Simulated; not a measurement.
**BClH3P: composite energy at a relaxed geometry from a Python script**

Wanted for BClH3P: a composite energy at a relaxed geometry. SMILES: PBCl.

All numbers are computed with an electronic-structure code through its Python package. The levels of theory stand in the script.

**1. The system**

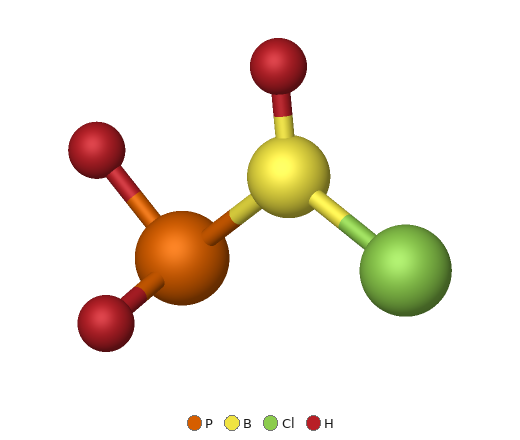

The starting structure, viewed from a chosen angle; phosphorus orange, boron yellow, chlorine green, hydrogen red.

The script holds or builds the structure itself.

**2. The code**

File composite_bclh3p.py:

```python
import dft
from ase import Atoms
import numpy as np

atoms = Atoms(["P", "B", "Cl", "H", "H", "H"], positions=[
    [-1.0134, -0.307, -0.606],
    [0.7656, 0.2177, -0.0774],
    [2.1381, -1.0112, -0.1198],
    [-1.2308, -1.1116, 0.5838],
    [-1.6342, 0.8889, -0.0629],
    [0.9747, 1.3232, 0.2823],
])
molecule = dft.Crystal.molecule_from_ase(atoms)

calc = molecule.calculation().basis(gaussian="def2-SVP").functional("r2scan")
symbols = [site.symbol for site in molecule.cartesian_sites]
start = np.array([site.position_ang for site in molecule.cartesian_sites], dtype=float)
report = calc.relax(force_tolerance=0.01).run(threads=1).report
end = np.array(report["positions_ang"])
print("final positions (A) and the move of each atom")
for symbol, xyz, old in zip(symbols, end, start):
    print(f"{symbol:2s} {xyz[0]:10.5f} {xyz[1]:10.5f} {xyz[2]:10.5f}   {np.linalg.norm(xyz - old):7.4f}")

minimum = dft.Crystal.molecule()
for symbol, place in zip(symbols, end):
    minimum = minimum.atom(symbol, place.tolist())
at_minimum = minimum.calculation()
level = lambda method, basis: at_minimum.basis(gaussian=basis).correlation(method).run(threads=1).report
small, large, cluster = level("mp2", "cc-pVDZ"), level("mp2", "cc-pVTZ"), level("ccsd_t", "cc-pVDZ")
corr = lambda each: (each["free_energy_ev"] - each["reference_energy_ev"]) / 27.211386246
mp2_limit = (27 * corr(large) - 8 * corr(small)) / 19
pieces = {"HF / cc-pVTZ": large["reference_energy_ev"] / 27.211386246, "MP2 correlation, DZ-TZ limit": mp2_limit, "CCSD(T) - MP2 / cc-pVDZ": corr(cluster) - corr(small)}
for name, value in pieces.items():
    print(f"{name:32s} {value:14.6f} Ha")
print(f"{'sum':32s} {sum(pieces.values()):14.6f} Ha")
print("T1 diagnostic", round(cluster["correlation"]["coupled_cluster"]["t1_diagnostic"], 4))
```

**3. The input behind the calls**

The package turns the script's settings into the engine's input (first run):

```yaml
crystal:
  periodic: [false, false, false]
  atoms:
    - { symbol: P, position_ang: [-1.0134, -0.307, -0.606] }
    - { symbol: B, position_ang: [0.7656, 0.2177, -0.0774] }
    - { symbol: Cl, position_ang: [2.1381, -1.0112, -0.1198] }
    - { symbol: H, position_ang: [-1.2308, -1.1116, 0.5838] }
    - { symbol: H, position_ang: [-1.6342, 0.8889, -0.0629] }
    - { symbol: H, position_ang: [0.9747, 1.3232, 0.2823] }
basis:
  gaussian:
    orbitals: def2-SVP
hamiltonian:
  xc: r2scan
relax:
  f_tol: 0.01
```

**4. Launch**

Launch:

```console
python composite_bclh3p.py
```

What it wrote:

```text
final positions (A) and the move of each atom
P    -0.99468   -0.17125   -0.54561    0.1497
B     0.78149    0.25715   -0.06511    0.0443
Cl    1.99143   -0.99460    0.16390    0.3198
H    -1.24132   -1.30400    0.27673    0.3625
H    -1.68706    0.80893    0.21636    0.2953
H     1.15014    1.40377   -0.04626    0.3811
HF / cc-pVTZ                        -826.741089 Ha
MP2 correlation, DZ-TZ limit          -0.488436 Ha
CCSD(T) - MP2 / cc-pVDZ               -0.055374 Ha
sum                                 -827.284899 Ha
T1 diagnostic 0.0152
```

It took 27 s on 1 thread of Arm Neoverse V2, shared host; peak memory 0.3 GiB.

**5. The relaxation of run 0, step by step**

Relaxation path:

```csv
step,E - E(step 1) (eV),largest force component (eV/Å)
1,0.0000,1.6626
2,-0.1156,0.6807
3,-0.1712,0.7056
4,-0.1985,0.5250
5,-0.2159,0.1894
6,-0.2139,0.3297
7,-0.2260,0.1101
8,-0.2092,0.3781
9,-0.2281,0.0063
```

Step 1 is the start. Steps 6, 8 were tried and not accepted.

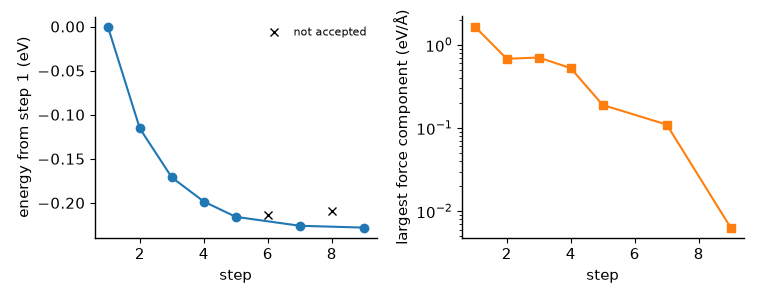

Energy and largest force along the relaxation.

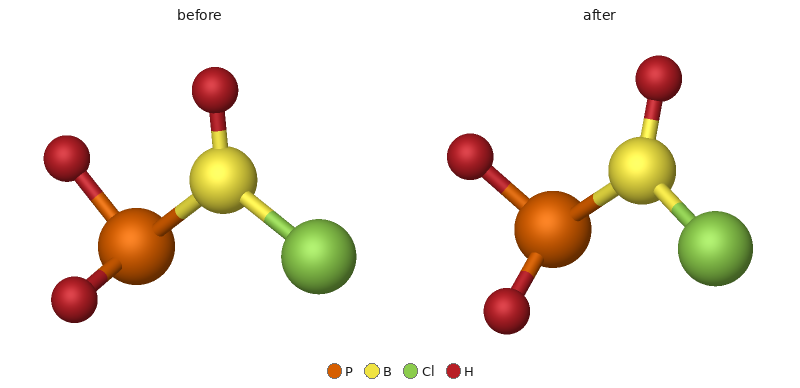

Before and after, at one scale.

Before: Bond lengths: P1–B2 1.929 Å, B2–Cl3 1.843 Å, P1–H4 1.453 Å, P1–H5 1.453 Å, B2–H6 1.181 Å. Angles: P1–B2–Cl3 120.0°, P1–B2–H6 120.1°, Cl3–B2–H6 120.0°, B2–P1–H4 93.7°, B2–P1–H5 93.9°, H4–P1–H5 94.9°.

After: Bond lengths: P1–B2 1.889 Å, B2–Cl3 1.756 Å, P1–H4 1.421 Å, P1–H5 1.422 Å, B2–H6 1.205 Å. Angles: P1–B2–Cl3 121.3°, P1–B2–H6 120.5°, Cl3–B2–H6 117.8°, B2–P1–H4 101.3°, B2–P1–H5 99.5°, H4–P1–H5 98.9°.

Run 0 is this relaxation; the runs after it count from 1.

**6. What each run gave**

The 3 runs, in the order started:

```csv
run,basis,method,energy (eV),iterations in all,CPU time (s)
1,cc-pVDZ,mp2,-22505.0919,12,0.46
2,cc-pVTZ,mp2,-22508.8827,14,1.5
3,cc-pVDZ,ccsd_t,-22506.5987,18,1.2
```

**7. Results**

```
        quantity           value
   T1 diagnostic          0.0152
composite energy  -827.284899 Ha
   runs compared               3
```

**Reading.** All 3 runs converged, in 12 to 18 cycles. A T1 diagnostic under about 0.02 supports a single-reference treatment, as here. Run 0: The relaxation took 6 moves; the largest shift is 0.381 Å, of atom 6 (H). The sum leaves out core correlation, relativity, the Hartree-Fock basis error and zero-point energy; a DZ-TZ extrapolation is rough. Inner cores stay frozen, so this is valence correlation. For Al to Cl the sets with a tight d function, cc-pV(X+d)Z, are usual.
